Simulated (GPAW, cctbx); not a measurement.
# ZnGePd5: deformation density and structure factors from DFT

Question: by how much does bonding change the X-ray structure factors of ZnGePd5, and what does a routine refinement make of it?

The cell comes from substitution in a known structure type and wasn't matched to any measured phase. All numbers below are calculated.

## 1. Find the equilibrium geometry

The density hangs on the geometry, so cell and atoms are relaxed first, with the symmetry held. The cutoff is set higher than for the density because stress converges slowly with plane waves.

Settings: GPAW 26.7.0, PBE, 570 eV, 5×5×3 k-points (along the axes of the calculation cell), Fermi–Dirac width 0.1 eV, BFGS to 0.03 eV/Å.

```text
cell
1.0
     3.911000000    0.000000000    0.000000000
     0.000000000    3.911000000    0.000000000
     0.000000000    0.000000000    6.810000000
Pd Ge Zn
5 1 1
Direct
0.000000000 0.500000000 0.291900000
0.500000000 0.000000000 0.291900000
0.000000000 0.500000000 0.708100000
0.500000000 0.000000000 0.708100000
0.000000000 0.000000000 0.000000000
0.000000000 0.000000000 0.500000000
0.500000000 0.500000000 0.000000000
```

```console
$ OMP_NUM_THREADS=1 mpirun -n 4 gpaw python run.py > gpaw.log
```

```text
BFGS:    0      -27.596682        1.075437
BFGS:    1      -27.692592        0.937662
BFGS:    2      -27.931623        0.354949
BFGS:    3      -27.946815        0.211484
...
BFGS:   12      -27.959846        0.056554
BFGS:   13      -27.960964        0.043382
BFGS:   14      -27.961559        0.018105
cell  4.0207 4.0207 6.8366  90.00 90.00 90.00
volume 110.523 A^3, largest force 0.009 eV/A, largest stress 0.18 GPa
```

After 14 steps the volume has changed by +6.1 % and the energy by -0.365 eV; the largest stress left is 0.18 GPa. It took 4.8 min on 4 cores of Arm Neoverse V1 (shared host), peak memory 1.2 GiB.

Relaxed structure: P4/mmm (no. 123), a = 4.0207 Å, b = 4.0207 Å, c = 6.8366 Å, α = 90.00°, β = 90.00°, γ = 90.00°.

| atom | mult. | x | y | z |
| --- | --- | --- | --- | --- |
| Pd1 | 4 | 0 | 1/2 | 0.2797 |
| Pd2 | 1 | 0 | 0 | 0 |
| Ge1 | 1 | 0 | 0 | 1/2 |
| Zn1 | 1 | 1/2 | 1/2 | 0 |

## 2. Density and charge transfer

X-rays see the whole electron density, so the PAW density is rebuilt with its core regions. Subtracting spherical free atoms from the same code cancels the cores and leaves the deformation density Δρ, the part due to bonding.

Settings: PBE, 450 eV, 6×6×4 k-points (along the axes of the calculation cell), Fermi–Dirac width 0.1 eV; primitive cell of 7 atoms.

```console
$ OMP_NUM_THREADS=1 mpirun -n 4 gpaw python run.py > gpaw.log
```

```text
|iter:   1|       0s |  -34.863265 | +0.56 |       |
|iter:   2|       3s |  -32.550257 | -0.70 | -0.95 |
|iter:   3|       5s |  -28.721890 | -0.05 | -1.02 |
...
|iter:  14|      30s |  -27.845974c| -6.63 | -5.49c|
|iter:  15|      32s |  -27.845974c| -7.04 | -5.50c|
|iter:  16|      33s |  -27.845974c| -7.43c| -6.16c|
```

```text
grid (40, 40, 70)  electrons 292.000  moved by bonding 2.255 e
deformation density beyond 0.5 A of the nuclei: max 0.066, min -0.304 e/A^3
atom        x       y       z   Voronoi charge  moment
Pd1    0.0000  0.5000  0.2797      0.085       0.00
Pd2    0.5000  0.0000  0.2797      0.085       0.00
Pd3    0.0000  0.5000  0.7203      0.085       0.00
Pd4    0.5000  0.0000  0.7203      0.085       0.00
Pd5    0.0000  0.0000  0.0000      0.010       0.00
Ge6    0.0000  0.0000  0.5000     -0.263       0.00
Zn7    0.5000  0.5000  0.0000     -0.087       0.00
mean inner potential of superposed free atoms 22.948 V
total magnetic moment 0.000 muB
```

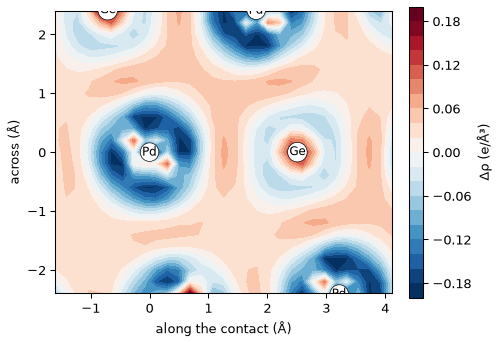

Deformation density in a plane through the shortest contact of the Pd atom at the origin; red gains electrons, blue loses them.

Ge gains most (-0.26 e) and Pd loses most (+0.07 e), in averages over each element's sites, which isn't the order of electronegativity: valence and coordination count too, and Voronoi cells cut space at the midplane whatever the atoms' sizes. Such charges fall far short of formal ones, since overlapping free atoms already put density on their neighbours. Along the shortest contact from the Pd atom at the map's origin, Pd–Ge at 2.51 Å, Δρ is +0.07 e/Å³ at the midpoint: a modest build-up. At the midpoints of other shortest contacts it is +0.05 (Pd–Pd, 2.77 Å) and +0.04 (Pd–Zn, 2.77 Å) e/Å³. Point values carry grid noise of about 0.01 e/Å³. The run needed 16 iterations, 45 s.

## 3. Structure factors

The Fourier components of Δρ, added to those of the free atoms, give the static X-ray structure factors; the Mott–Bethe relation turns them into the Fourier components V of the potential that fast electrons feel.

```text
static structure factors of the conventional cell: F in electrons, V (Mott-Bethe) in volts
   h  k  l      d  |F| table  |F| free   |F| DFT   change   |V| free  |V| DFT  change %
   0  0  1  6.8366     9.704     9.712     9.623   -0.088     0.315    0.486     54.5
   1  0  0  4.0207    43.356    43.249    43.188   -0.062     3.185    3.226      1.3
   1  0  1  3.4658    13.349    13.478    13.618    0.140     1.256    1.187     -5.5
   0  0  2  3.4183    56.685    56.382    55.844   -0.538     3.373    3.633      7.7
   1  1  0  2.8431    64.670    64.453    63.782   -0.671     3.871    4.096      5.8
   1  1  1  2.6251    64.660    64.476    63.982   -0.494     3.901    4.042      3.6
   1  0  2  2.6043    39.049    39.057    38.881   -0.175     2.516    2.565      2.0
   0  0  3  2.2789   111.427   111.222   110.492   -0.730     6.560    6.718      2.4
   1  1  2  2.1858   215.614   215.314   214.073   -1.241    12.687   12.933      1.9
   2  0  0  2.0103   218.123   217.837   216.776   -1.061    12.431   12.608      1.4
   1  0  3  1.9826    11.990    11.823    11.811   -0.013     0.681    0.683      0.3
   2  0  1  1.9287     7.377     7.299     7.233   -0.066     0.397    0.407      2.5
   2  1  0  1.7981    34.071    34.131    34.009   -0.123     1.860    1.876      0.9
   1  1  3  1.7781    37.927    37.986    37.843   -0.143     2.058    2.077      0.9
```

The largest X-ray change is -1.24 e on 112, 0.6 % of |F|. For electrons V goes as (Z − F)/g², so a change of F counts against Z − F, which is small at low angle and wherever the atoms' terms cancel: |V| of 001 moves by +54.5 % (0.32 to 0.49 V) against -0.9 % in |F|. The tabulated Hartree–Fock atoms differ from the free DFT atoms by up to 0.30 e, so the choice of reference atom matters too.

## 4. What a spherical-atom refinement makes of it

Routine crystallography fits spherical atoms. To see the bias, intensities are simulated from tabulated atoms plus the DFT change ΔF, so that bonding alone can misfit (7182 reflections of the full sphere, merged to the counts below, to 0.4 Å, 1.5 % proportional noise plus counting noise, assumed isotropic U as listed, Δρ smeared by the mean U) and refined with cctbx over different ranges.

| range | data | R1 | GooF | U Pd1 (true 0.0049) | U Pd2 (true 0.0049) | U Ge1 (true 0.0056) | U Zn1 (true 0.0057) | largest shift (Å) | Δρ max, min (e/Å³) |
| --- | --- | --- | --- | --- | --- | --- | --- | --- | --- |
| all data | 595 | 0.0054 | 1.00 | 0.0049 | 0.0049 | 0.0056 | 0.0057 | 0.0000 | 0.70, -0.82 |
| low resolution, d > 0.84 | 84 | 0.0048 | 1.13 | 0.0046 | 0.0045 | 0.0051 | 0.0054 | 0.0004 | 0.24, -0.27 |
| high order, d < 0.75 | 483 | 0.0055 | 0.95 | 0.0049 | 0.0049 | 0.0056 | 0.0057 | 0.0001 | 0.63, -0.67 |
| occupancies free, d > 0.7 | 133 | 0.0050 | 1.12 | 0.0047 | 0.0048 | 0.0057 | 0.0056 | 0.0001 | 0.25, -0.32 |

With all data GooF is 1.00, so at this noise the bonding hardly shows; the top residual peak lies 2.02 Å from Pd and 2.02 Å from Pd. U of Ge1 is off by -9 % at low resolution and by +0 % from high-order data, where mostly the cores scatter (GooF 0.95). With Pd1 held at 1 and the scale free, the other occupancies refine to Pd2 1.001(0.002), Ge1 1.005(0.002) and Zn1 1.002(0.003), within three s.u. of full.

## 5. Answer

Bonding moves 2.25 e in the primitive cell of ZnGePd5 and changes the structure factors of the conventional cell in the table above by at most 1.24 e (112, 0.6 %), and among reflections above 2 % of the strongest by up to 1.0 % (110). The shortest bond, Pd–Ge, has Δρ = +0.07 e/Å³ at its midpoint. With all data GooF is 1.00, so at this noise the bonding hardly shows. Limits: static density, frozen cores, no spin–orbit coupling.

[Outputs are excerpts: Python notices, other lines and further rows are left out; steps that failed or that the build refused (PBEsol, TPSS) are not shown.]

[Logs are printed without paths, hosts, clocks, repeated set-up lines and the standing remarks that a program may print on its own settings, such as how far it seeks lower states.]
